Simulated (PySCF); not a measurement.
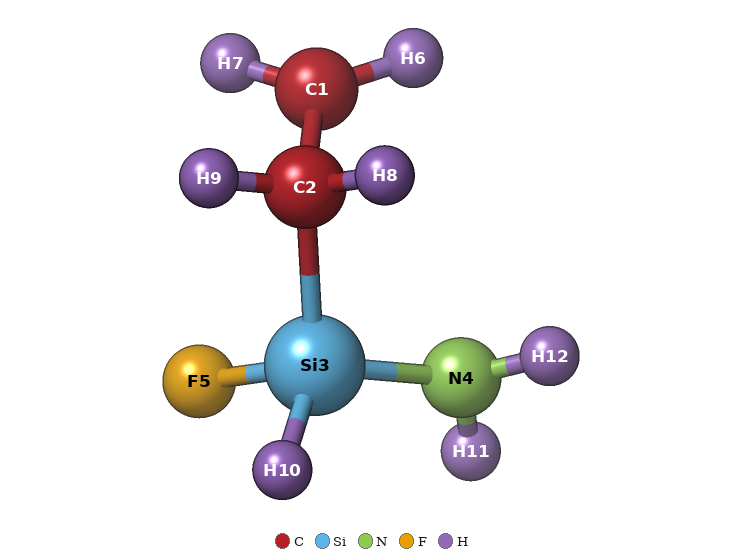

State: neutral, doublet. The computed structure is the end point of a GFN2-xTB optimisation. No frequency run is at hand to confirm it as a minimum. Level of theory: UKS B3LYP, pcH-1 on C F H N Si, non-relativistic (PySCF 2.14.0). Fermi-contact and spin-dipolar terms alone, no spin-orbit part.

### Which nucleus has the largest dipolar (anisotropic) hyperfine coupling?

13C at C1: principal values −78.6, −77.7, 156.2 MHz.

List the isotropic and dipolar parts for the nuclei with the largest dipolar parts, one of each equivalent set.

```
atom  isotope  a_iso (MHz)   dipolar part (MHz)
  C1      13C         94.2  −78.6, −77.7, 156.2
  H6       1H        −59.3    −37.8, −0.1, 37.9
  H7       1H        −59.9    −37.8, −0.1, 37.9
 Si3     29Si       −144.7    −24.1, 11.6, 12.5
  H9       1H         47.7      −4.6, −4.0, 8.6
  H8       1H         48.7      −4.5, −4.1, 8.6
  F5      19F         −1.1      −4.9, −1.5, 6.4
  C2      13C        −31.6       −4.0, 0.5, 3.5
```

The geometry is semi-empirical. Around Si such bond lengths and angles can be off by a tenth of an ångström or more and by several degrees, and values that hang on the shape move with them.

The PySCF run behind this (12 atoms in its input) needed 27 s of wall time on one thread of Arm Neoverse V2, with a peak memory of 0.8 GiB. The host was shared, so the time is rough.
